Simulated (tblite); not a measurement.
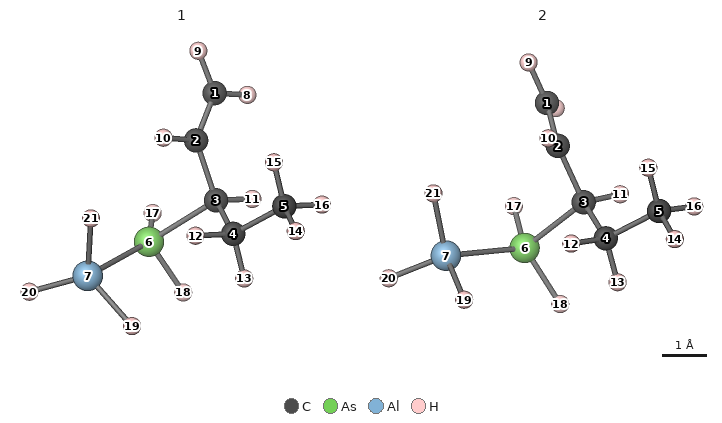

Two geometries of C$_{5}$H$_{14}$AlAs, drawn at one scale. One is the start of a relaxation, the other its converged end. A ball-and-stick model, seen at a tilt.

The calculation used tblite 0.8.0, GFN2-xTB geometry optimisation, gas phase. 

> Which geometry has the lower energy?

Structure 1 is the relaxed one. H8 moves most after the best rigid fit: 1.29 Å. By element the largest moves are H 1.29 Å, C 0.70 Å, Al 0.67 Å, As 0.37 Å. Some distances before and after: As6–Al7 2.450 → 2.614 Å, As6–H18 1.564 → 1.496 Å, As6–H17 1.568 → 1.504 Å, Al7–H21 1.602 → 1.572 Å. Among the angles between lasting bonds that change: Al7–As6–H17 116.2° → 150.0°, H17–As6–H18 116.6° → 91.1°, As6–Al7–H19 109.5° → 91.2°. Among other motions, groups turn about C2–C3 by about 40°. Over 172 geometry steps the energy falls by 92.6 kJ/mol.

The GFN2-xTB geometry optimisation behind this (21 atoms in its input) took 2.7 s of wall time on one thread of Arm Neoverse N1, with a peak memory of 0.18 GiB. The host was shared with other jobs, which can slow a run.
